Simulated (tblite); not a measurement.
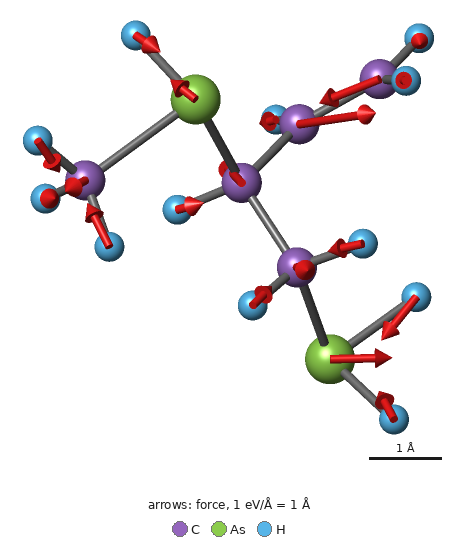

Starting geometry of C₅H₁₂As₂ with the computed forces as red arrows. A ball-and-stick model, seen at a tilt.

Theory: GFN2-xTB geometry optimisation, gas phase in tblite 0.8.0. 

Q: What follows when this structure is relaxed?

A: It isn't relaxed: the largest force vector, on a C atom, is 1.69 eV/Å. The final displacements have little in common with the starting forces (cosine between the two patterns 0.11). The atom that moves furthest after the best rigid fit is an H atom (0.90 Å). Largest moves by element: H 0.90 Å, C 0.33 Å, As 0.15 Å. Near-neighbour distances that change, for instance: As–H 1.571 → 1.502 Å, As–H 1.554 → 1.510 Å, As–C 1.967 → 1.993 Å, C–C 1.344 → 1.320 Å. Among the angles between lasting bonds that change: C–C–H 119.1° → 114.6°, C–C–As 109.6° → 113.5°, C–C–C 121.8° → 125.5°. Groups turn about C–C by about 35°. Over 130 geometry steps the energy falls by 0.181 eV.

Timing: the GFN2-xTB geometry optimisation behind this (19 atoms in its input) needed 1.7 s on one thread of Arm Neoverse N1, with a peak memory of 0.18 GiB. The host was shared with other jobs, which can slow a run.
